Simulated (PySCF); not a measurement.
C4H6F2: excited-state calculation

- system: C4H6F2
- method: TDDFT LC-wPBE/def2-SVPD, vertical, gas phase, core orbitals frozen in the response (PySCF 2.14.0)

The geometry comes from this level: PBE0-D3(BJ)/def2-SVP.

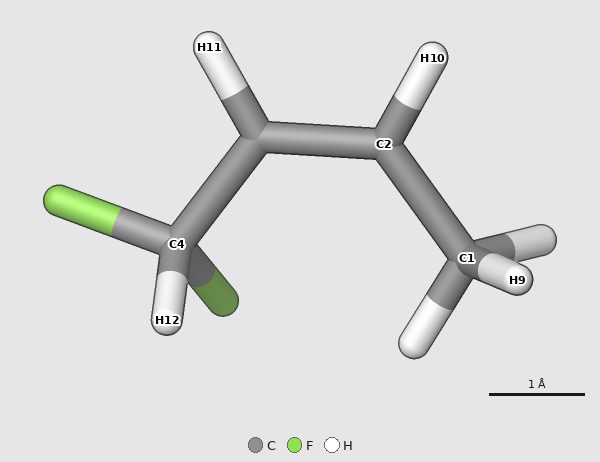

Fig. 1: The structure (stick view, seen at a tilt; atoms are numbered from 1 in the order of the input).

## Summary

- outcome: converged
- total energy: −355.250702 hartree
- HOMO: −10.59 eV
- LUMO: 1.86 eV
- dipole moment: 2.63 D
- mean polarisability: 51.18 a.u.
- vertical ionisation energy: 10.18 eV
- lowest singlet excitation: 7.31 eV
- hardware: 1 CPU thread, shared host
- wall time: 89 s
- peak memory: 0.79 GiB

## The input
```
{"job": {"kind": "uv", "xc": "LC-wPBE", "basis": "def2-SVPD", "ip": true}, "charge": 0, "multiplicity": 1}
C      1.600099    -0.244074     0.021917
C      0.592970     0.779613    -0.381553
C     -0.734931     0.696993    -0.258858
C     -1.474898    -0.459333     0.340543
F     -1.128088    -1.634503    -0.246592
F     -2.803777    -0.288393     0.162000
H      1.149953    -1.131487     0.484107
H      2.172163    -0.582657    -0.857740
H      2.333642     0.190725     0.720596
H      0.995393     1.695023    -0.831478
H     -1.372565     1.522783    -0.587334
H     -1.294284    -0.573538     1.426026
```

The first line tells a small driver script what to run in PySCF; the rest is the geometry in Å.

Launched with:
```bash
OMP_NUM_THREADS=1 python <driver script> task.json out
```

## Log
```
coarse grid: 10240 points
cycle   1  E = -355.0842684387  dE =  8.408e-01  |g| = 7.136e-01  |ddm| = 5.604e+00
cycle   2  E = -355.1017308552  dE = -1.746e-02  |g| = 7.330e-01  |ddm| = 1.610e+00
cycle   3  E = -355.1851436207  dE = -8.341e-02  |g| = 5.812e-02  |ddm| = 8.028e-01
cycle   4  E = -355.1858071267  dE = -6.635e-04  |g| = 2.210e-02  |ddm| = 1.304e-01
cycle   5  E = -355.1859389601  dE = -1.318e-04  |g| = 5.236e-03  |ddm| = 5.212e-02
cycle   6  E = -355.1859484526  dE = -9.493e-06  |g| = 1.802e-03  |ddm| = 1.456e-02
final grid: 100272 points
cycle   7  E = -355.2506797238  dE = -3.023e-05  |g| = 1.163e-02  |ddm| = 7.491e-02
cycle   8  E = -355.2506767915  dE =  2.932e-06  |g| = 1.266e-02  |ddm| = 2.179e-02
cycle   9  E = -355.2507019375  dE = -2.515e-05  |g| = 3.512e-04  |ddm| = 9.320e-03
cycle  10  E = -355.2507019794  dE = -4.189e-08  |g| = 1.976e-04  |ddm| = 1.230e-03
cycle  11  E = -355.2507019770  dE =  2.386e-09  |g| = 4.783e-05  |ddm| = 5.501e-04
cycle  12  E = -355.2507019776  dE = -6.420e-10  |g| = 1.536e-05  |ddm| = 9.524e-05
```

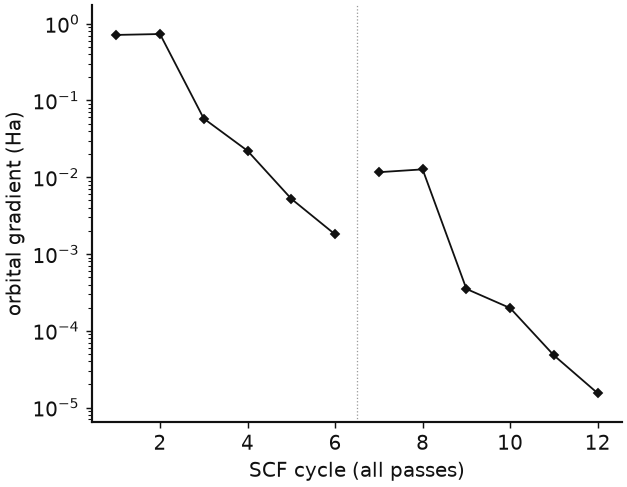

Fig. 2: Convergence of the self-consistent field: orbital gradient against the SCF cycle. The dotted line marks the change from a coarse to the final integration grid. The first 6 cycles use a coarse grid, the final grid takes over at cycle 7, and the field converges after 12 cycles in all.

```
converged SCF energy = -355.2507019776

Static polarisability (au): isotropic 51.179, principal 40.618 47.590 65.327

Singlet excitations
state   eV       nm        f      main configurations
  1   7.3051    169.7   0.41575   H->L 0.93
  2   7.8714    157.5   0.01377   H-1->L 0.83
  3   8.0887    153.3   0.02380   H->L+1 0.70, H->L+2 0.16
  4   8.9288    138.9   0.01336   H->L+2 0.53, H->L+1 0.17
  5   9.0049    137.7   0.00255   H-3->L 0.52, H-2->L 0.26
  6   9.4217    131.6   0.02073   H->L+3 0.66
  7   9.5378    130.0   0.01423   H-2->L 0.47, H-3->L 0.19
  8   9.9262    124.9   0.01129   H->L+6 0.30, H->L+4 0.16, H->L+5 0.14
  9  10.1058    122.7   0.01524   H-1->L+1 0.31, H->L+4 0.24, H-1->L+2 0.10
 10  10.1921    121.6   0.01107   H->L+4 0.39, H-1->L+1 0.28

Triplet excitations (Tamm-Dancoff, eV): 4.0644 7.3595 7.8798 8.4599
Vertical ionisation energy (delta-SCF) = 10.1850 eV
```

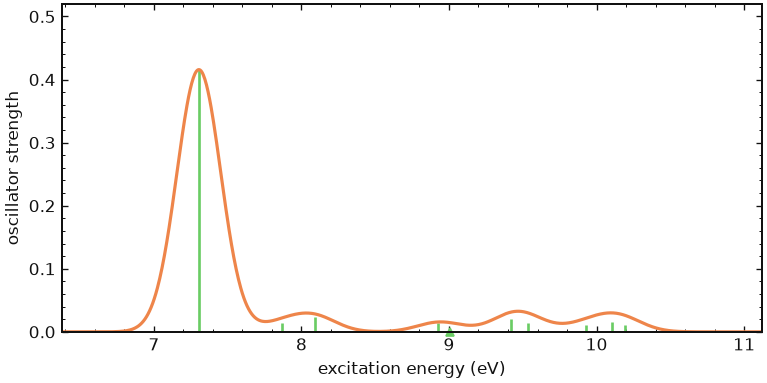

Fig. 3: Computed excitations as sticks (degenerate states added up, dark ones marked on the axis), with a Gaussian envelope of 0.35 eV full width at half maximum, scaled to the tallest. Of the 10 states the lowest lies at 7.31 eV (f = 0.416); the strongest line is at 7.31 eV, or 170 nm (f = 0.416).

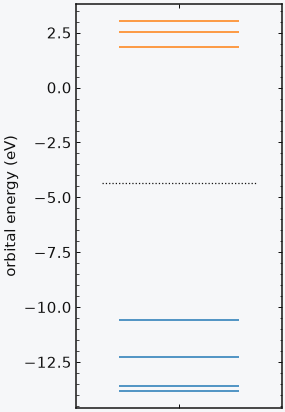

Fig. 4: Orbital energies near the frontier; the dotted line parts filled from empty levels, and levels within 0.02 eV of each other stand side by side. Highest filled −10.59 eV, lowest empty 1.86 eV, 12.45 eV apart.

Hardware: one thread of Arm Neoverse N1. The machine was shared with other jobs.
